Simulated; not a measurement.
**C3H5FOSi: geometry optimisation from a Python script**

What geometry does C3H5FOSi take? Aim: a geometry optimisation, for C3H5FOSi, run from a script. SMILES: CC1(F)[SiH2]C1=O.

All numbers are computed with an electronic-structure code, driven from Python. Level of theory: PBE/6-31G*.

## Step 1: The system

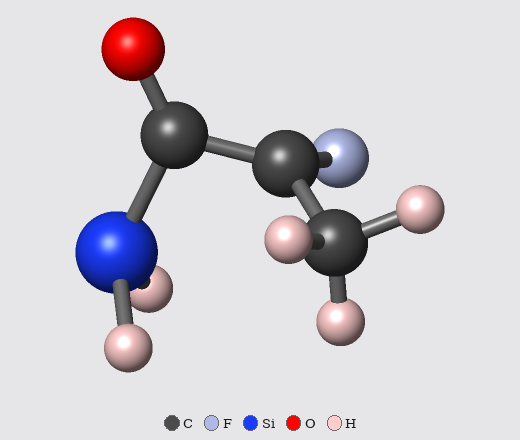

The starting structure, viewed from a chosen angle; carbon dark grey, fluorine light blue, silicon blue, oxygen red, hydrogen pink.

The script holds or builds the structure itself.

## Step 2: Script

Input file run_opt.py:

```python
# -*- coding: utf-8 -*-
"""Minimum-energy structure of C3H5FOSi."""

from dataclasses import dataclass

import dft as az
import numpy as np


@dataclass(frozen=True)
class Settings:
    basis: str = "6-31G*"
    functional: str = "PBE"


opts = Settings()

GEOMETRY = """
C    -1.33400   -0.29260   -0.11230
C    -0.30990    0.54080    0.57580
F    -0.15530    0.23590    1.92390
Si    1.74360   -0.30270   -0.40240
C     0.78510    1.11030   -0.12200
O     0.98050    2.29390   -0.40860
H    -1.18050   -1.32280   -0.04100
H    -1.42970    0.04740   -1.18640
H    -2.34010   -0.01790    0.39580
H     1.10700   -1.26160   -1.37760
H     2.19870   -1.08770    0.77530
"""

molecule = az.Crystal.molecule()
for line in GEOMETRY.strip().splitlines():
    symbol, *xyz = line.split()
    molecule = molecule.atom(symbol, [float(v) for v in xyz])

job = (
    molecule.calculation()
    .basis(gaussian=opts.basis)  # atom-centred Gaussian functions
    .functional(opts.functional)
)
symbols = [site.symbol for site in molecule.cartesian_sites]
start = np.array([site.position_ang for site in molecule.cartesian_sites], dtype=float)
def progress(event):
    if event["event"] == "relax_step":
        row = event["data"]
        print(f"step {row['step']:3d}  E = {row['lagrangian_ev']:.6f} eV  max force {row['allowed_force_max_ev_ang']:.4f} eV/A")


r = job.relax(force_tolerance=0.01).session().plan().execute(on_event=progress).report
end = np.array(r["positions_ang"])

for key in ("converged", "free_energy_ev", "reference_energy_ev", "n_frozen", "n_occupied", "n_virtual"):
    print(f"{key:22s} {r[key]}")

print("bond        before    after (A)")
for i, j in [(0, 1), (0, 6), (0, 7), (0, 8), (1, 2), (1, 4), (3, 4), (3, 9), (3, 10), (4, 5)]:
    d0, d1 = (np.linalg.norm(xyz[i] - xyz[j]) for xyz in (start, end))
    print(f"{symbols[i]}{i}-{symbols[j]}{j}".ljust(10), f"{d0:8.4f} {d1:8.4f}")
for i, j, k in [(1, 0, 6), (1, 0, 7), (1, 0, 8), (6, 0, 7), (6, 0, 8), (7, 0, 8), (0, 1, 2), (0, 1, 4)]:
    u, v = end[i] - end[j], end[k] - end[j]
    print(f"angle {symbols[i]}{i}-{symbols[j]}{j}-{symbols[k]}{k}: {np.degrees(np.arccos(np.clip(u @ v / np.linalg.norm(u) / np.linalg.norm(v), -1, 1))):.2f} deg")
```

## Step 3: The calls as engine input

The package turns the script's settings into the engine's input:

```yaml
crystal:
  periodic: [false, false, false]
  atoms:
    - { symbol: C, position_ang: [-1.334, -0.2926, -0.1123] }
    - { symbol: C, position_ang: [-0.3099, 0.5408, 0.5758] }
    - { symbol: F, position_ang: [-0.1553, 0.2359, 1.9239] }
    - { symbol: Si, position_ang: [1.7436, -0.3027, -0.4024] }
    - { symbol: C, position_ang: [0.7851, 1.1103, -0.122] }
    - { symbol: O, position_ang: [0.9805, 2.2939, -0.4086] }
    - { symbol: H, position_ang: [-1.1805, -1.3228, -0.041] }
    - { symbol: H, position_ang: [-1.4297, 0.0474, -1.1864] }
    - { symbol: H, position_ang: [-2.3401, -0.0179, 0.3958] }
    - { symbol: H, position_ang: [1.107, -1.2616, -1.3776] }
    - { symbol: H, position_ang: [2.1987, -1.0877, 0.7753] }
basis:
  gaussian:
    orbitals: "6-31G*"
hamiltonian:
  xc: pbe
relax:
  f_tol: 0.01
```

## Step 4: The run

The run is started by

```console
$ python run_opt.py
```

What it wrote:

```text
step   1  E = -15816.250854 eV  max force 5.5010 eV/A
step   2  E = -15816.945133 eV  max force 3.1400 eV/A
step   3  E = -15817.249986 eV  max force 1.0954 eV/A
step   4  E = -15817.362209 eV  max force 1.0209 eV/A
step   5  E = -15817.435252 eV  max force 0.9448 eV/A
step   6  E = -15817.534892 eV  max force 0.9567 eV/A
step   7  E = -15817.653186 eV  max force 0.9465 eV/A
step   8  E = -15817.768567 eV  max force 1.0547 eV/A
step   9  E = -15817.846431 eV  max force 1.0803 eV/A
step  10  E = -15817.904360 eV  max force 0.4106 eV/A
step  11  E = -15817.933007 eV  max force 0.5899 eV/A
step  12  E = -15817.958325 eV  max force 0.2796 eV/A
step  13  E = -15817.965129 eV  max force 0.2104 eV/A
step  14  E = -15817.965113 eV  max force 0.3073 eV/A
step  15  E = -15817.969815 eV  max force 0.0672 eV/A
step  16  E = -15817.971868 eV  max force 0.1222 eV/A
step  17  E = -15817.972570 eV  max force 0.0297 eV/A
step  18  E = -15817.972719 eV  max force 0.0180 eV/A
step  19  E = -15817.972761 eV  max force 0.0094 eV/A
converged              True
free_energy_ev         -15817.972791044802
reference_energy_ev    -15817.972791044802
n_frozen               0
n_occupied             [27, 27]
n_virtual              [77, 77]
bond        before    after (A)
C0-C1        1.4889   1.5027
C0-H6        1.0440   1.1030
C0-H7        1.1307   1.1021
C0-H8        1.1601   1.1046
C1-F2        1.3908   1.4046
C1-C4        1.4178   1.5137
Si3-C4       1.7303   1.9196
Si3-H9       1.5086   1.5025
Si3-H10      1.4867   1.4957
C4-O5        1.2334   1.2157
angle C1-C0-H6: 110.57 deg
angle C1-C0-H7: 110.36 deg
angle C1-C0-H8: 110.28 deg
angle H6-C0-H7: 108.54 deg
angle H6-C0-H8: 108.74 deg
angle H7-C0-H8: 108.29 deg
angle C0-C1-F2: 112.09 deg
angle C0-C1-C4: 122.13 deg
```

Run time: 45 s. Hardware: 1 thread of Intel Xeon 6975P-C (Granite Rapids), shared host; peak memory 0.28 GiB.

## Step 5: The run's own record

The report of the run holds:

```csv
item,value
SCF cycles in all,184
orbitals,104
total energy (eV),-15817.97279
```

## Step 6: Path of the relaxation

Relaxation path:

| step | E - E(step 1) (eV) | largest force component (eV/Å) |
| --- | --- | --- |
| 1 | 0.0000 | 5.5010 |
| 2 | -0.6943 | 3.1400 |
| 3 | -0.9991 | 1.0954 |
| 4 | -1.1114 | 1.0209 |
| 5 | -1.1844 | 0.9448 |
| 6 | -1.2840 | 0.9567 |
| 7 | -1.4023 | 0.9465 |
| 8 | -1.5177 | 1.0547 |
| 9 | -1.5956 | 1.0803 |
| 10 | -1.6535 | 0.4106 |
| 11 | -1.6822 | 0.5899 |
| 12 | -1.7075 | 0.2796 |
| 13 | -1.7143 | 0.2104 |
| 14 | -1.7143 | 0.3073 |
| 15 | -1.7190 | 0.0673 |
| 16 | -1.7210 | 0.1222 |
| 17 | -1.7217 | 0.0297 |
| 18 | -1.7219 | 0.0180 |
| 19 | -1.7219 | 0.0094 |

Step 1 is the start. Step 14 was tried and not accepted.

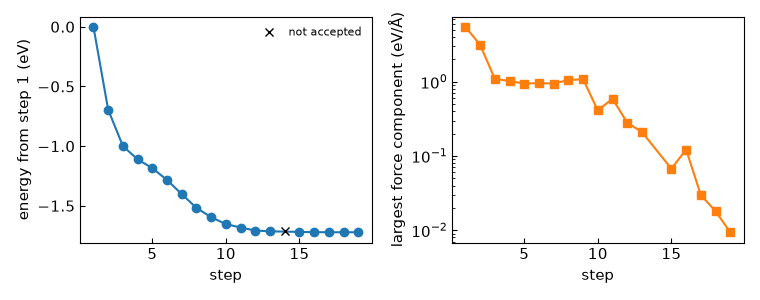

Energy and largest force along the relaxation.

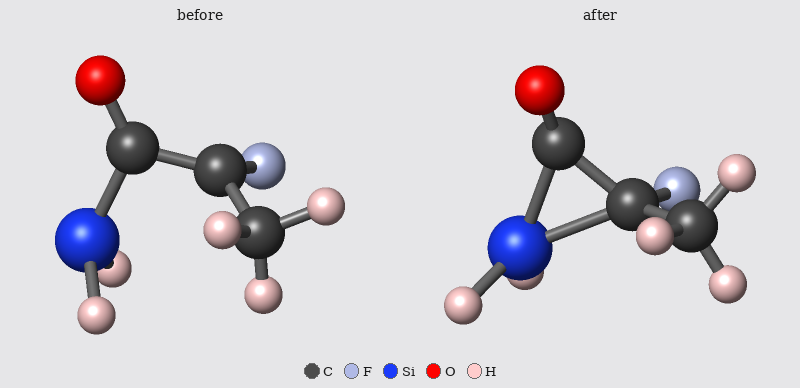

The structure before (left) and after (right) the relaxation, drawn at the same scale.

Before: Bond lengths: C1–C2 1.489 Å, C2–F3 1.391 Å, C2–C5 1.418 Å, Si4–C5 1.730 Å, C5–O6 1.233 Å, C1–H7 1.044 Å, C1–H8 1.131 Å, C1–H9 1.160 Å, Si4–H10 1.509 Å, Si4–H11 1.487 Å. Angles (14 of 15 angles, heavy atoms first): C1–C2–F3 113.7°, C1–C2–C5 121.9°, F3–C2–C5 118.6°, C2–C5–Si4 100.3°, C2–C5–O6 128.5°, Si4–C5–O6 131.2°, C2–C1–H7 114.8°, C2–C1–H8 109.2°, C2–C1–H9 105.2°, C5–Si4–H10 113.0°, C5–Si4–H11 118.2°, H7–C1–H8 112.0°, H7–C1–H9 109.3°, H8–C1–H9 105.8°.

After: Bond lengths: C1–C2 1.503 Å, C2–F3 1.405 Å, C2–Si4 1.996 Å, C2–C5 1.514 Å, Si4–C5 1.920 Å, C5–O6 1.216 Å, C1–H7 1.103 Å, C1–H8 1.102 Å, C1–H9 1.105 Å, Si4–H10 1.503 Å, Si4–H11 1.496 Å. Angles (14 of 21 angles, heavy atoms first): C1–C2–F3 112.1°, C1–C2–Si4 135.3°, C1–C2–C5 122.1°, F3–C2–Si4 102.7°, F3–C2–C5 111.7°, Si4–C2–C5 64.6°, C2–Si4–C5 45.4°, C2–C5–Si4 70.0°, C2–C5–O6 134.0°, Si4–C5–O6 142.8°, C2–C1–H7 110.6°, C2–C1–H8 110.4°, C2–C1–H9 110.3°, C2–Si4–H10 123.9°.

## Step 7: Outcome

```
                    quantity           value
                total energy  -15817.9728 eV
               dipole moment          2.21 D
     moves of the relaxation              17
               energy gained        1.722 eV
last largest force component     0.0094 eV/Å
```

**Reading.** The relaxation took 17 moves; the largest shift is 0.935 Å, of atom 10 (H). So large a move can change the bonding: the results belong to the relaxed structure. Total energies depend on the basis set; only differences at equal settings carry meaning. The end point is the stationary point reached from this start; no frequency run checks that it is a minimum, and the basis set is modest.
